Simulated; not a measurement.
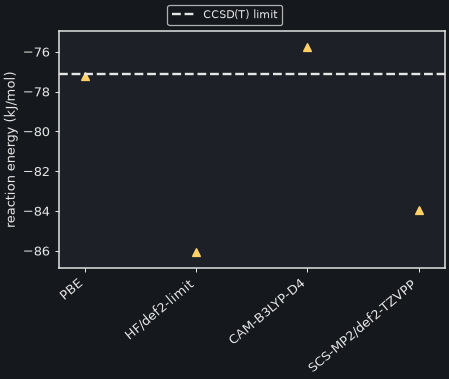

Electronic reaction energy of CH₄BBrO (OCBBr) + HCl (Cl) → BHBrCl (ClBBr) + CH₄O (CO) (SMILES in brackets) at several levels (functionals in def2-TZVPP unless a basis is named), isolated molecules at PBE0-D4 triple-zeta geometries, minima by their frequencies, no zero-point or thermal terms. The line is frozen-core CCSD(T) at the basis limit (MP2 extrapolated from triple and quadruple zeta, plus CCSD(T) less MP2 in a smaller set). No dispersion term is added to PBE. The distance of SCS-MP2/def2-TZVPP to the limit includes basis error.

**What do zero-point energy and temperature add?**

Zero-point change 11.4 kJ/mol; at 298.15 K and 1 bar the CCSD(T) limit plus thermal terms gives an enthalpy of reaction of −67.7 and a free energy of −73.5 kJ/mol (harmonic PBE0-D4 modes, ideal gas).

**Give the values.**

```
             level  kJ/mol  less CCSD(T) limit
               PBE   −77.2                −0.1
     HF/def2-limit   −86.1                −9.0
      CAM-B3LYP-D4   −75.8                 1.3
SCS-MP2/def2-TZVPP   −83.9                −6.8
     CCSD(T) limit   −77.1                 0.0
```

Known limits of this run: no scalar relativity up to krypton; outer-core shells are correlated without core-valence functions, which makes the correlated values less sure; one conformer of each flexible molecule.
